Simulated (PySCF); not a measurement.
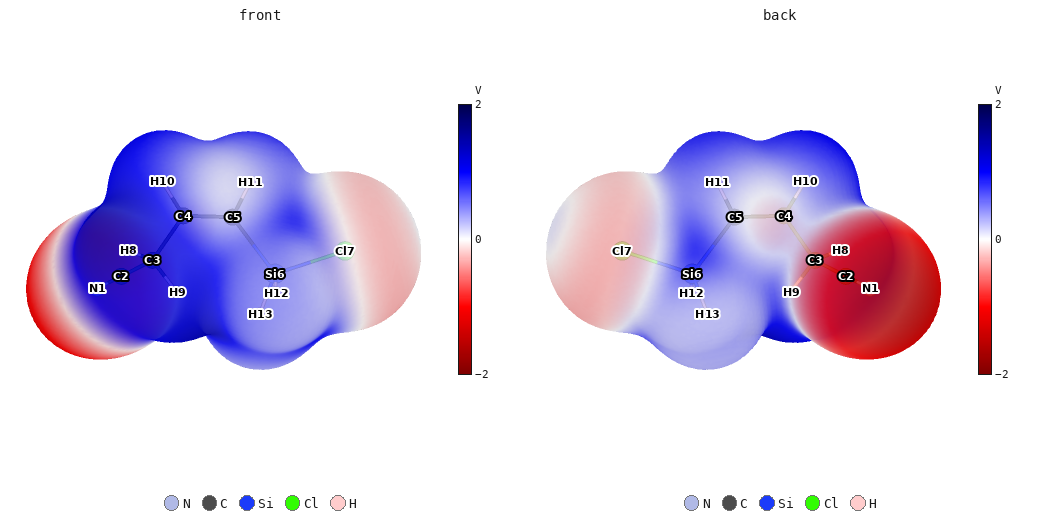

Figure. C₄H₆ClNSi. The molecular electrostatic potential painted on the density surface at 0.001 e/bohr³, seen from the front and from behind; red is negative and blue positive.

Geometry: GFN2-xTB.

Method: PySCF 2.14.0, CAM-B3LYP/def2-SVPD, SCF density, gas phase.

```xyz
13

N    -2.4136   -1.7746   -1.4873
C    -1.9571   -1.1686   -0.6329
C    -1.3740   -0.3800    0.4261
C    -0.7530    0.8531   -0.1659
C     0.5523    1.0561   -0.2838
Si    1.9261   -0.1147    0.2599
Cl    3.6764    0.7790   -0.1874
H    -2.1710   -0.1088    1.1259
H    -0.6273   -0.9860    0.9431
H    -1.4670    1.5830   -0.5296
H     0.8676    1.9854   -0.7433
H     1.8805   -0.3333    1.7081
H     1.8556   -1.3901   -0.4505
```

### Describe the electrostatic potential map.

The most negative region (about −1.6 V) lies over N1, the most positive (about +1.4 V) over Si6, H8 and H9. N1 is a likely acceptor of a hydrogen bond.

Time and hardware: the TDDFT CAM-B3LYP/def2-SVPD run behind this (13 atoms in its input) took 71 s of wall time on one thread of Intel Xeon at 2.7 GHz, with a peak memory of 0.9 GiB. The host was shared, so the time is rough.
